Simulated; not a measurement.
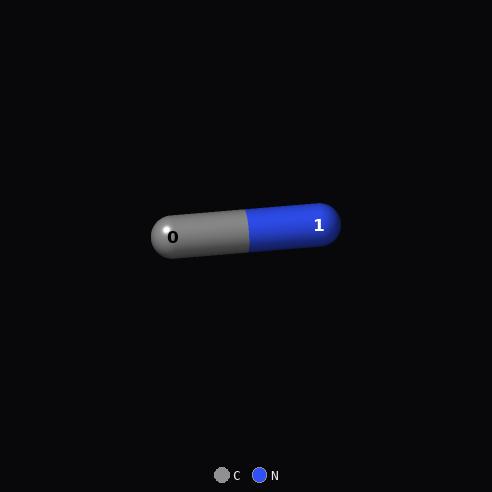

The structure as it stands in the input. Atoms are numbered from 0, in the order of the input.

Input:

```yaml
crystal:
  periodic: [false, false, false]
  atoms:
    - {symbol: C, position_ang: [0.495570, -0.160386, 0.255237]}
    - {symbol: N, position_ang: [-0.495570, 0.160386, -0.255237]}
basis:
  gaussian: {orbitals: "6-31G*"}
magnetization: {spin_polarized: true, initial_magnetization: 1}
hamiltonian: {xc: {name: PBE}}
md: {timestep: 0.5 fs, n_steps: 30, ensemble: nve, temperature: 300, initial_velocities: maxwell_boltzmann, seed: 96}
```

It was started with:

```sh
dft run in.yaml --threads 2 --pin off --events-out ev --progress --plain --max-ram 32768MiB --backend cpu
```

Result (its end):

```
mean field -2519.95222644 eV, -92.6065362368 hartree, gradient 1.9e-5 eV, S^2 0.754831; 0 other end points of the search recorded, 0 dependent functions left out
the calculation of the forces begins
reference -2519.95223694 eV, -92.6065366226 hartree; 7, 6 occupied and 23, 24 virtual orbitals, 335 factors
335 factors; their error is unknown
mean field -2519.95222644 eV, -92.6065362368 hartree, gradient 2.0e-5 eV, S^2 0.754831; 4 other end points of the search recorded, 0 dependent functions left out
the calculation of the forces begins
reference -2519.95223694 eV, -92.6065366226 hartree; 7, 6 occupied and 23, 24 virtual orbitals, 335 factors
md step    30: t =    15.00 fs  T =   696.5 K  F+E_penalty+E_count = -2519.95222644 eV  E_kin = 0.030008 eV  conserved = -2519.92221868 eV  (70 SCF iters)
Total energy: -2519.95223694 eV, -92.6065366226 hartree
Atom 0 at     0.498819    -0.161437     0.256910 Å, force     1.726158    -0.558653     0.889036 eV/Å
Atom 1 at    -0.498356     0.161288    -0.256672 Å, force    -1.726158     0.558653    -0.889036 eV/Å
Dipole moment:     0.191117    -0.061853     0.098432 e Å
```

The run converged.

Cost: the run behind this (2 atoms in its input) needed 6 s of wall time on 2 threads (processor not recorded). The program was a development build.
